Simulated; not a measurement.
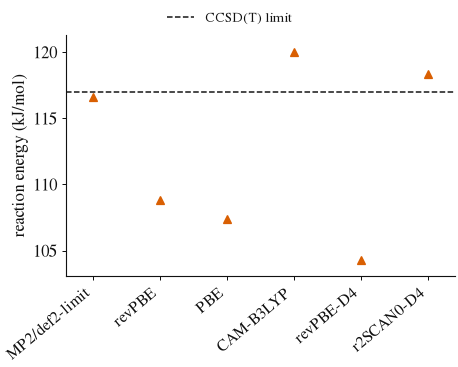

Electronic reaction energy of MgSiH₄O ([MgH][O][SiH3]) + C₂H₇N (CNC) → C₂H₇MgN (C[N](C)[MgH]) + SiH₄O (O[SiH3]) (SMILES in brackets) at several levels (functionals in def2-TZVPP unless a basis is named), isolated molecules at PBE0-D4 triple-zeta geometries, minima by their frequencies, no zero-point or thermal terms. The line is frozen-core CCSD(T) at the basis limit (MP2 extrapolated from triple and quadruple zeta, plus CCSD(T) less MP2 in a smaller set). No dispersion term is added to revPBE, PBE and CAM-B3LYP.

Question: What range do the values span, the line included?

Answer: From 104.3 kJ/mol (revPBE-D4) to 120.0 kJ/mol (CAM-B3LYP).

Question: What do zero-point energy and temperature add?

Answer: Zero-point change −6.6 kJ/mol; at 298.15 K and 1 bar the CCSD(T) limit plus thermal terms gives an enthalpy of reaction of 111.1 and a free energy of 110.2 kJ/mol (harmonic PBE0-D4 modes, ideal gas).

Known limits of this run: outer-core shells are correlated without core-valence functions, which makes the correlated values less sure.
